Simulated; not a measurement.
## Run report: SiHBrCl4, nudged elastic band

- system: SiHBrCl4
- method: RKS PBE-D4/def2-SVP

It belongs to a series of runs on one base structure; here: band between the two ends. Figures and captions count atoms from 1; the log counts them from 0 in places.

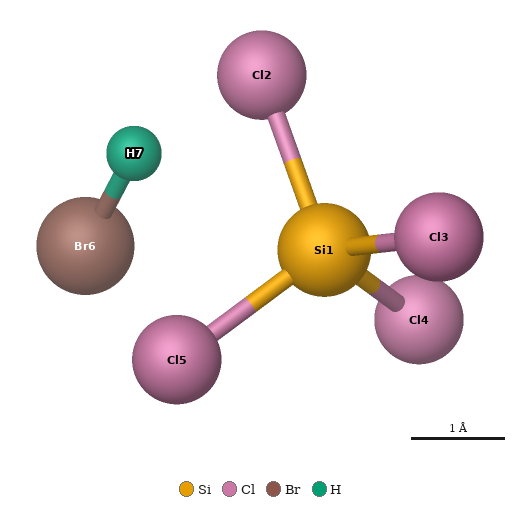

Fig. 1: The structure as given in the input (ball-and-stick view, seen at a tilt; atoms are numbered from 1 in the order of the input).

Input
```yaml
crystal:
  periodic: [false, false, false]
  atoms:
    - { symbol: Si, position_ang: [0.353778, 0.0, -0.098881] }
    - { symbol: Cl, position_ang: [0.363389, 0.0, 1.969685] }
    - { symbol: Cl, position_ang: [2.295555, 0.0, -0.753982] }
    - { symbol: Cl, position_ang: [-0.604646, 1.680341, -0.762893] }
    - { symbol: Cl, position_ang: [-0.604646, -1.680341, -0.762893] }
    - { symbol: Br, position_ang: [-3.514313, 0.0, 1.55894] }
    - { symbol: H, position_ang: [-2.179518, 0.0, 2.099323] }
basis:
  gaussian: { orbitals: def2-SVP }
hamiltonian:
  xc: pbe
  dispersion: d4
neb:
  order_check: false
  images: 5
  f_tol: 0.05
  max_iterations: 60
  spring: 20.0
  final_atoms:
    - { symbol: Si, position_ang: [-0.61538375, 0.0, -0.71343063] }
    - { symbol: Cl, position_ang: [0.08301232, 0.0, 3.8540829] }
    - { symbol: Cl, position_ang: [1.15734344, 0.0, 0.31268596] }
    - { symbol: Cl, position_ang: [-0.74430339, 1.67627, -1.88721058] }
    - { symbol: Cl, position_ang: [-0.74430339, -1.67627, -1.88721058] }
    - { symbol: Br, position_ang: [-2.30483918, 0.0, 0.73994483] }
    - { symbol: H, position_ang: [-0.72192705, 0.0, 2.8304371] }
  initial_path:
    images:
      - { positions_ang: [[0.353778, 0.0, -0.098881], [0.363389, 0.0, 1.969685], [2.295555, 0.0, -0.753982], [-0.604646, 1.680341, -0.762893], [-0.604646, -1.680341, -0.762893], [-3.514313, 0.0, 1.55894], [-2.179518, 0.0, 2.099323]] }
      - { positions_ang: [[0.23858132, 0.0, -0.06259297], [0.23024914, 0.0, 2.14298628], [2.20674184, 0.0, -0.72378491], [-0.73049923, 1.699594, -0.74762576], [-0.73049923, -1.699594, -0.74762576], [-3.17050615, 0.0, 1.30219026], [-1.93446869, 0.0, 2.08575185]] }
      - { positions_ang: [[0.12338464, 0.0, -0.02630495], [0.09710929, 0.0, 2.31628756], [2.11792868, 0.0, -0.69358781], [-0.85635247, 1.718847, -0.73235851], [-0.85635247, -1.718847, -0.73235851], [-2.82669929, 0.0, 1.04544052], [-1.68941938, 0.0, 2.07218071]] }
      - { positions_ang: [[0.00818796, 0.0, 0.00998308], [-0.03603057, 0.0, 2.48958884], [2.02911552, 0.0, -0.66339072], [-0.9822057, 1.7381, -0.71709127], [-0.9822057, -1.7381, -0.71709127], [-2.48289244, 0.0, 0.78869078], [-1.44437006, 0.0, 2.05860956]] }
      - { positions_ang: [[-0.19966928, 0.0, -0.23115482], [0.00365039, 0.0, 2.94442019], [1.73852482, 0.0, -0.33803183], [-0.90290493, 1.71749, -1.10713104], [-0.90290493, -1.71749, -1.10713104], [-2.42354135, 0.0, 0.77244213], [-1.20355573, 0.0, 2.31588541]] }
      - { positions_ang: [[-0.40752652, 0.0, -0.47229272], [0.04333136, 0.0, 3.39925154], [1.44793413, 0.0, -0.01267294], [-0.82360416, 1.69688, -1.49717081], [-0.82360416, -1.69688, -1.49717081], [-2.36419027, 0.0, 0.75619348], [-0.96274139, 0.0, 2.57316125]] }
      - { positions_ang: [[-0.61538375, 0.0, -0.71343063], [0.08301232, 0.0, 3.8540829], [1.15734344, 0.0, 0.31268596], [-0.74430339, 1.67627, -1.88721058], [-0.74430339, -1.67627, -1.88721058], [-2.30483918, 0.0, 0.73994483], [-0.72192705, 0.0, 2.8304371]] }
```

Run as:
```bash
dft run input.yaml --threads 4 --pin off --max-ram 5120MiB --backend cpu --events-out ev --progress --plain --runs-dir out
```

The program's output
```
Engine: dft, x86_64-unknown-linux-gnu
Functional definition: PBE
  parameter kappa = 0.804
  parameter beta = 0.06672455060314922
  exchange = pbe_x(kappa = kappa, mu = beta*pi^2/3)
  correlation = pbe_c(beta = beta)
1379 factors; their error is unknown
mean field evaluation 1: about -127973.9686 eV, gradient 1.8e1 eV
mean field evaluation 2: about -127973.4985 eV, gradient 2.2e1 eV
mean field evaluation 4: about -127974.6959 eV, gradient 7.4e-1 eV
mean field evaluation 8: about -127974.5694 eV, gradient 7.3e-2 eV
mean field evaluation 16: about -127974.5694 eV, gradient 1.7e-5 eV
mean field -127974.56941666 eV, -4702.9786817834 hartree, gradient 1.7e-5 eV, S^2 0.000000; 0 other end points of the search recorded, 0 dependent functions left out
the calculation of the forces begins
reference -127974.56944937 eV, -4702.9786829855 hartree; 59, 59 occupied and 68, 68 virtual orbitals, 1379 factors
1379 factors; their error is unknown
mean field evaluation 32: about -127974.4552 eV, gradient 3.3e-5 eV
mean field -127974.45515421 eV, -4702.9744827160 hartree, gradient 3.3e-5 eV, S^2 0.000000; 0 other end points of the search recorded, 0 dependent functions left out
[... from here on the field's lines of each further geometry are left out, up to the last ...]
NEB iter   1: max|band force component| = 4.101e0 eV/Å  barrier→ = 3.4167 eV  barrier← = 3.2895 eV  Δτ_max = 0.2000 Å  (250 SCF iters)
NEB iter   2: max|band force component| = 2.971e0 eV/Å  barrier→ = 2.4239 eV  barrier← = 2.2967 eV  Δτ_max = 0.2000 Å  (153 SCF iters)
NEB iter   3: max|band force component| = 1.279e0 eV/Å  barrier→ = 1.8570 eV  barrier← = 1.7298 eV  Δτ_max = 0.2000 Å  (153 SCF iters)
NEB iter   4: max|band force component| = 1.071e0 eV/Å  barrier→ = 1.5143 eV  barrier← = 1.3871 eV  Δτ_max = 0.1697 Å  (138 SCF iters)
NEB iter   5: max|band force component| = 1.055e0 eV/Å  barrier→ = 1.4524 eV  barrier← = 1.3252 eV  Δτ_max = 0.0484 Å  (132 SCF iters)
NEB iter   6: max|band force component| = 7.387e-1 eV/Å  barrier→ = 1.4273 eV  barrier← = 1.3001 eV  Δτ_max = 0.0255 Å  (133 SCF iters)
NEB iter   7: max|band force component| = 4.816e-1 eV/Å  barrier→ = 1.4032 eV  barrier← = 1.2760 eV  CI = image 3  Δτ_max = 0.1555 Å  (125 SCF iters)
NEB iter   8: max|band force component| = 5.392e-1 eV/Å  barrier→ = 1.4653 eV  barrier← = 1.3380 eV  CI = image 3  Δτ_max = 0.0776 Å  (140 SCF iters)
NEB iter   9: max|band force component| = 1.858e-1 eV/Å  barrier→ = 1.4492 eV  barrier← = 1.3220 eV  CI = image 3  Δτ_max = 0.0267 Å  (131 SCF iters)
NEB iter  10: max|band force component| = 1.146e-1 eV/Å  barrier→ = 1.4473 eV  barrier← = 1.3200 eV  CI = image 3  Δτ_max = 0.0142 Å  (132 SCF iters)
NEB iter  11: max|band force component| = 5.398e-2 eV/Å  barrier→ = 1.4465 eV  barrier← = 1.3192 eV  CI = image 3  Δτ_max = 0.0055 Å  (125 SCF iters)
the calculation of the forces begins
reference -127974.24215677 eV, -4702.9666552046 hartree; 59, 59 occupied and 68, 68 virtual orbitals, 1379 factors
1379 factors; their error is unknown
mean field -127973.08705465 eV, -4702.9242059846 hartree, gradient 8.5e-5 eV, S^2 0.000000; 1 other end points of the search recorded, 0 dependent functions left out
the calculation of the forces begins
reference -127973.08708514 eV, -4702.9242071049 hartree; 59, 59 occupied and 68, 68 virtual orbitals, 1379 factors
NEB iter  12: max|band force component| = 1.561e-2 eV/Å  barrier→ = 1.4464 eV  barrier← = 1.3191 eV  CI = image 3  Δτ_max = 0.0000 Å  (258 SCF iters)
```

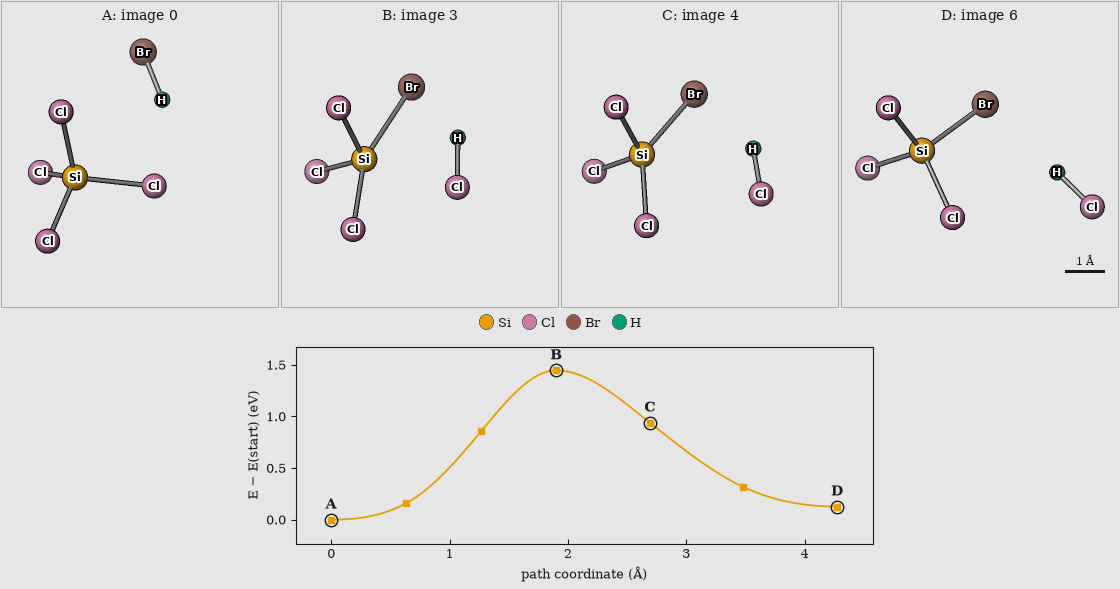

Fig. 2: Images of the last band (counted from 0; ball-and-stick, seen at a tilt) above the energy along the path; the line is a cubic interpolation that uses the forces. The highest image is number 3, 1.446 eV above the start and 1.319 eV above the end (the climbing image); the end lies 0.127 eV above the start. The path is 4.28 Å long. The band converged in 12 iterations.

```
Total energy: -127973.48580473 eV, -4702.9388597795 hartree
Atom 0 at    -0.331856     0.000000    -0.080548 Å, force     0.005367    -0.000000     0.000174 eV/Å
Atom 1 at     0.136597    -0.000000     2.380898 Å, force     0.002112    -0.000000     0.003751 eV/Å
Atom 2 at     1.756625     0.000000    -0.249808 Å, force     0.003684     0.000000    -0.004518 eV/Å
Atom 3 at    -0.763401     1.769330    -1.063012 Å, force    -0.001164     0.007497    -0.000341 eV/Å
Atom 4 at    -0.763401    -1.769330    -1.063012 Å, force    -0.001164    -0.007497    -0.000341 eV/Å
Atom 5 at    -2.613630     0.000000     1.017311 Å, force    -0.010450    -0.000000    -0.006048 eV/Å
Atom 6 at    -1.311334    -0.000000     2.307470 Å, force     0.001614     0.000000     0.007323 eV/Å
Dipole moment:    -0.086679     0.000000     0.273582 e Å
this run last wrote the band of iteration 12 to [file]
```

The last band as extended XYZ (Å, eV, eV/Å)
```
7
Properties=species:S:1:pos:R:3:forces:R:3 image=0 energy=-127974.93213
Si    0.3538    0.0000   -0.0989    0.0107   0.0000  -0.0032
Cl    0.3634    0.0000    1.9697    0.0074   0.0000  -0.0004
Cl    2.2956    0.0000   -0.7540   -0.0047   0.0000   0.0077
Cl   -0.6046    1.6803   -0.7629   -0.0063   0.0009   0.0009
Cl   -0.6046   -1.6803   -0.7629   -0.0063  -0.0009   0.0009
Br   -3.5143    0.0000    1.5589   -0.0016   0.0000   0.0017
H    -2.1795    0.0000    2.0993    0.0007   0.0000  -0.0076
7
Properties=species:S:1:pos:R:3:forces:R:3 image=1 energy=-127974.77273
Si    0.1683    0.0000   -0.0550    0.2493   0.0000  -0.0333
Cl    0.2635    0.0000    2.0345    0.0560   0.0000  -0.1313
Cl    2.1467    0.0000   -0.5699    0.2049   0.0000  -0.2041
Cl   -0.7152    1.6827   -0.8148    0.0356  -0.0346   0.1337
Cl   -0.7152   -1.6827   -0.8148    0.0356   0.0346   0.1337
Br   -3.1333    0.0000    1.3476   -0.3223   0.0000   0.1595
H    -1.9051    0.0000    2.1217   -0.2590   0.0000  -0.0583
7
Properties=species:S:1:pos:R:3:forces:R:3 image=2 energy=-127974.07469
Si   -0.0831    0.0000   -0.0202    0.5678   0.0000   0.1506
Cl    0.2122    0.0000    2.1600    0.1891   0.0000  -0.5096
Cl    1.9403    0.0000   -0.3800    0.4144   0.0000  -0.3264
Cl   -0.7553    1.7171   -0.9456    0.0019  -0.1125   0.2656
Cl   -0.7553   -1.7171   -0.9456    0.0019   0.1125   0.2656
Br   -2.8017    0.0000    1.2010   -0.4347   0.0000   0.4253
H    -1.6475    0.0000    2.1797   -0.7405   0.0000  -0.2711
7
Properties=species:S:1:pos:R:3:forces:R:3 image=3 energy=-127973.48577
Si   -0.3319    0.0000   -0.0805    0.0054   0.0000   0.0002
Cl    0.1366    0.0000    2.3809    0.0021   0.0000   0.0038
Cl    1.7566    0.0000   -0.2498    0.0037   0.0000  -0.0045
Cl   -0.7634    1.7693   -1.0630   -0.0012   0.0075  -0.0003
Cl   -0.7634   -1.7693   -1.0630   -0.0012  -0.0075  -0.0003
Br   -2.6136    0.0000    1.0173   -0.0104   0.0000  -0.0060
H    -1.3113    0.0000    2.3075    0.0016   0.0000   0.0073
7
Properties=species:S:1:pos:R:3:forces:R:3 image=4 energy=-127973.99245
Si   -0.4809    0.0000   -0.3290   -0.1824   0.0000  -0.2966
Cl    0.1509    0.0000    2.8441    0.0446   0.0000   0.5329
Cl    1.5703    0.0000   -0.0405   -0.2297   0.0000   0.2105
Cl   -0.7657    1.7808   -1.3164   -0.0261   0.0142  -0.2936
Cl   -0.7657   -1.7808   -1.3164   -0.0261  -0.0142  -0.2936
Br   -2.4645    0.0000    0.8753    0.1833   0.0000  -0.1355
H    -1.1348    0.0000    2.5322    0.2365   0.0000   0.2758
7
Properties=species:S:1:pos:R:3:forces:R:3 image=5 energy=-127974.61585
Si   -0.5542    0.0000   -0.5406   -0.0611   0.0000  -0.1461
Cl    0.1567    0.0000    3.3155    0.0304   0.0000   0.3201
Cl    1.3514    0.0000    0.2030   -0.1566   0.0000   0.1457
Cl   -0.7625    1.7301   -1.6207   -0.0158  -0.0348  -0.2086
Cl   -0.7625   -1.7301   -1.6207   -0.0158   0.0348  -0.2086
Br   -2.3332    0.0000    0.8353    0.0963   0.0000  -0.0091
H    -0.9860    0.0000    2.6775    0.1227   0.0000   0.1066
7
Properties=species:S:1:pos:R:3:forces:R:3 image=6 energy=-127974.80488
Si   -0.6154    0.0000   -0.7134   -0.0158   0.0000  -0.0032
Cl    0.0830    0.0000    3.8541   -0.0059   0.0000  -0.0075
Cl    1.1573    0.0000    0.3127    0.0076   0.0000   0.0041
Cl   -0.7443    1.6763   -1.8872    0.0012   0.0026   0.0006
Cl   -0.7443   -1.6763   -1.8872    0.0012  -0.0026   0.0006
Br   -2.3048    0.0000    0.7399    0.0050   0.0000  -0.0049
H    -0.7219    0.0000    2.8304    0.0067   0.0000   0.0103
```

Summary

```json
{"quantity": "outcome", "value": "converged"}
{"quantity": "highest image above the start", "value": "1.446 eV"}
{"quantity": "highest image above the end", "value": "1.319 eV"}
{"quantity": "hardware", "value": "4 threads of Intel Xeon (Granite Rapids), 192 GiB of memory available, shared host"}
{"quantity": "wall time", "value": "48 s (CPU time 2.9 min)"}
{"quantity": "peak memory", "value": "0.23 GiB"}
```

Notes

Whether the highest image is a saddle point, and of what order, was not checked.
